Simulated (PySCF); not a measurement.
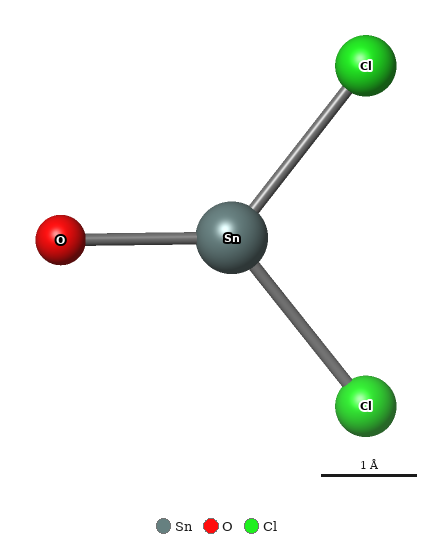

The input geometry (ball-and-stick view, seen on its broad side). Sticks mark near contacts. Bond lengths as drawn: Cl–Sn 2.30 Å and O–Sn 1.81 Å.

**Run report: SnOCl2, frequency calculation**

The run: frequency calculation of SnOCl2. Method and program: RKS-based PBE0, Sn def2-TZVP with ECP28, O def2-TZVP, Cl def2-TZVP; non-relativistic Hamiltonian with a scalar-relativistic core potential; density fitting (PySCF 2.14.0).

Input file
```python
from pyscf import gto, scf, dft
mol = gto.M(atom='''
Sn     0.282556    -0.192119     0.000001
O      1.781007    -1.210962     0.000004
Cl    -0.891992     0.606493    -1.804165
Cl    -0.891997     0.606496     1.804161''',
    basis={'Sn': 'def2-TZVP', 'O': 'def2-TZVP', 'Cl': 'def2-TZVP'},
    ecp={'Sn': 'def2-TZVP'},
    charge=0, spin=0)
mf = dft.RKS(mol, xc='PBE0')
mf.grids.atom_grid = (75, 302)
aux = {'Sn': 'def2-universal-JKFIT', 'O': 'def2-universal-JKFIT', 'Cl': 'def2-universal-JKFIT'}
mf = mf.density_fit(auxbasis=aux)
mf.conv_tol = 1e-09
mf.diis_space = 10
mf.max_cycle = 60
mf.verbose = 4
mf.kernel()
```

The script is an equivalent of the set-up of the self-consistent field. The run itself was carried out by a driver, which started from the orbitals of the step before it where there was one and computed the further properties.

Launch command:
```bash
OMP_NUM_THREADS=4 python axn.py task.json out
```

Log
```
init E= -1209.64995526309
  HOMO = -0.3136322347275  LUMO = -0.129814259418875  gap/eV = 5.00194
cycle= 1 E= -1209.64995526308  delta_E= 6.37e-12  |g|= 6.71e-06  |ddm|= 1.22e-05
  HOMO = -0.313633410886884  LUMO = -0.129815083971947  gap/eV = 5.00195
Extra cycle  E= -1209.64995526307  delta_E= 8.87e-12  |g|= 9.53e-06  |ddm|= 1.7e-05
converged SCF energy = -1209.64995526307
```

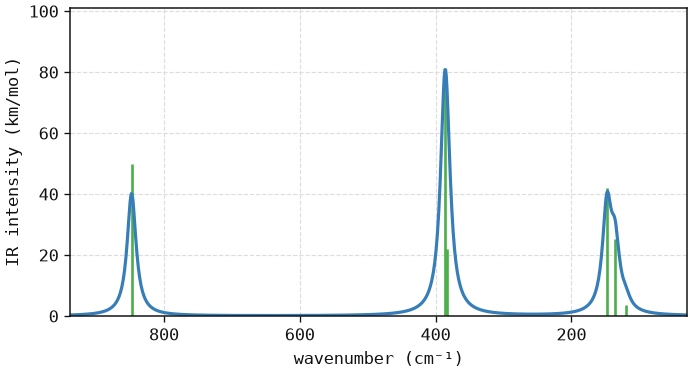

Harmonic infrared spectrum, unscaled: sticks (degenerate modes added up, dark ones marked on the axis) with a Lorentzian envelope of 16 cm⁻¹ full width, scaled to the tallest stick. 6 modes from 120 to 848 cm⁻¹, none imaginary. The strongest line is at 386 cm⁻¹ (81 km/mol). All modes, in cm⁻¹ (km/mol): 120 (3.8), 136 (25), 148 (42), 383 (22), 386 (81), 848 (50).

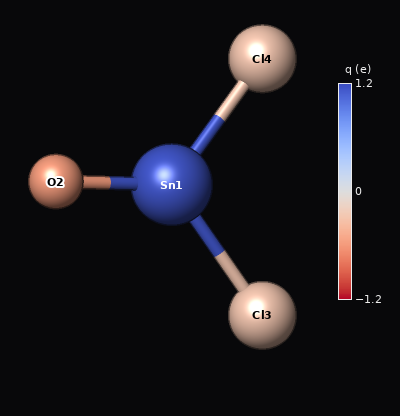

Mulliken charges, as the colour of each atom (ball-and-stick view, seen at a tilt; atoms are numbered from 1 in the order of the input; Mulliken charges depend strongly on the basis). By element: Sn +1.14, O −0.58 and Cl −0.28 e.

Results in brief

| quantity | value |
| --- | --- |
| outcome | converged |
| total energy | −1209.649955 hartree |
| HOMO | −8.53 eV |
| LUMO | −3.53 eV |
| zero-point energy | 0.004602 hartree |
| dipole moment | 2.28 D |
| wavenumbers, lowest and highest | 120 and 848 cm⁻¹ |
| hardware | 4 threads of Intel Xeon @ 2.50GHz (Skylake/Cascade Lake), 128 GiB of memory available, shared host |
| wall time | 81 s (CPU time 4.4 min) |
| peak memory | 1.6 GiB |
